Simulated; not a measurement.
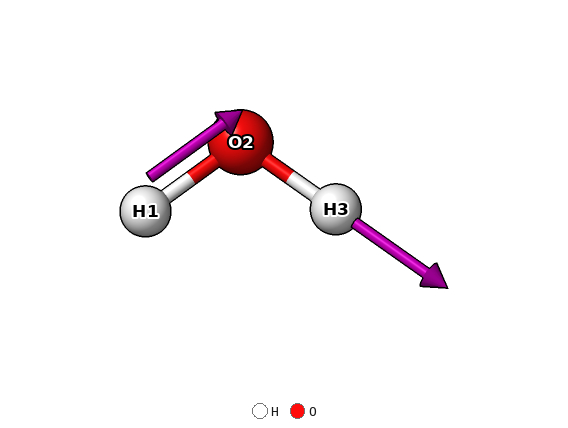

The arrows show one normal mode. Harmonic vibrations computed with RKS PBE0-D4/def2-TZVP at a stationary point of the same level.

**Describe the motion.**

Mostly out-of-phase stretching of 2 O–H bonds.

**At what wavenumber does it lie?**

3959 cm⁻¹; it is mode 3 of 3 counted from the lowest.

Timing: the PBE0-D4/def2-TZVP vibrational analysis behind this (3 atoms in its input) took 0.65 s of wall time on 4 threads of Arm Neoverse V1. The host was shared, and the program was a development build.
